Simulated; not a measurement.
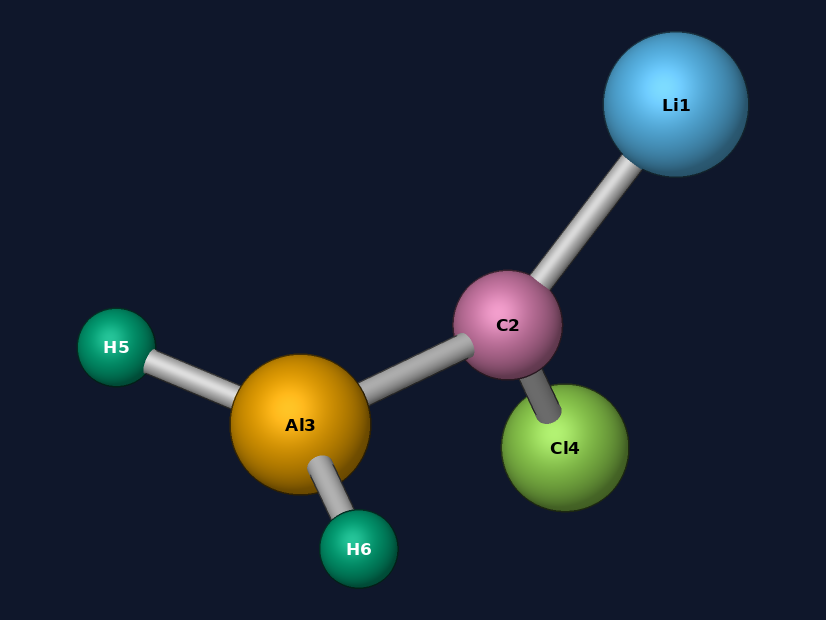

The questions are on Mulliken charges. Charge +1, singlet. Computed geometry: PBE0-D4/def2-TZVP optimisation. No frequency run is at hand to confirm it as a minimum. Level of theory: RKS PBE0-D4/def2-TZVP.

> Which atom carries the highest charge (most positive or least negative)?

Li1 (0.93 e).

> And the lowest?

C2 (−0.48 e).

List the Mulliken charges.

```tsv
atom	value (e)
Li1	0.93
C2	−0.48
Al3	0.46
Cl4	0.14
H5	−0.02
H6	−0.02
```

Mulliken values depend strongly on the basis set and can even reverse the polarity of a bond.

Timing: the PBE0-D4/def2-TZVP run behind this (6 atoms in its input) took 12 s on 2 threads of Intel Xeon 6975P-C. The host was shared, and the program was a development build.
